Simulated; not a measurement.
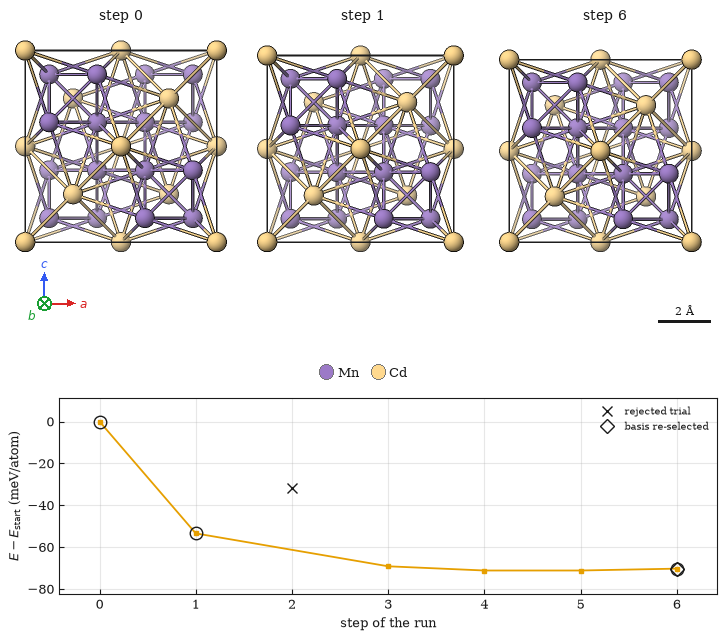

Frames of a relaxation of a crystal of Mn2Cd (built on the cubic Laves (C15)_227 type), marked on the history of the run. Style: ball-and-stick. Shown: the conventional cell (4 times the calculation's cell), along the b axis. Lengths and directions refer to the drawn axes.

Case: cubic Laves (C15) type (Fd-3m, No. 227).

Computed with an electronic-structure code, DFT PBE, scalar-relativistic, plane waves, PAW. Settings: plane-wave cutoff 420 eV; k-point mesh 10 × 10 × 10; occupations gaussian; smearing width 0.1 eV; collinear spin; cell and atoms relaxed; force threshold 0.01 eV/Å; at most 80 steps.

### What happens along the run?

After 4 accepted moves (6 points after the start) the energy has fallen by 70.3 meV per atom. All forces vanish by symmetry, so only the cell relaxes. Pressure: −6.66 GPa at the start and 0.00 GPa at the end. The line search rejected the trial step at point 2 of the run. At 1 point the geometry stayed and the basis and grid were re-selected for the new cell (energy shift of 0.9 meV per atom at most each time). The atoms keep their places relative to the cell (all moves are under 0.005 Å). The drawn cell changes as follows: a = b = c 7.385 → 7.032 Å (−4.8 %); the volume changes by −13.7 %. Among the contacts that change: Cd–Cd 3.198 → 3.045 Å, Cd–Mn 3.062 → 2.915 Å, Mn–Mn 2.611 → 2.486 Å. The space group stays Fd-3m (No. 227). The run may lie on a higher electronic state than the lowest, so the end point isn't shown to be the ground-state structure. From step 0 to 1: volume −7.7 %, energy −53.4 meV per atom. From step 1 to 6: volume −6.5 %, energy −16.8 meV per atom.

```tsv
step	E − E(0), meV/atom	pressure, GPa	volume, Å³/atom	note
0	0.00	-6.66	16.781	
1	-53.42	-4.86	15.492	
2	-31.78	11.91	13.297	rejected
3	-69.14	-1.94	14.785	
4	-71.15	0.13	14.469	
5	-71.15	0.00	14.487	
6	-70.26	0.00	14.487	same geometry, new basis
```

Time and hardware: the PBE cell relaxation behind this (6 atoms in its input) took 5.4 min of wall time on one thread of Arm Neoverse V2, with a peak memory of 0.74 GiB. The command was `dft run input.yaml --threads 1 --pin off --max-ram 2560MiB --backend cpu --events-out ev --progress --plain --runs-dir out`. The host was shared, and the program was a development build.
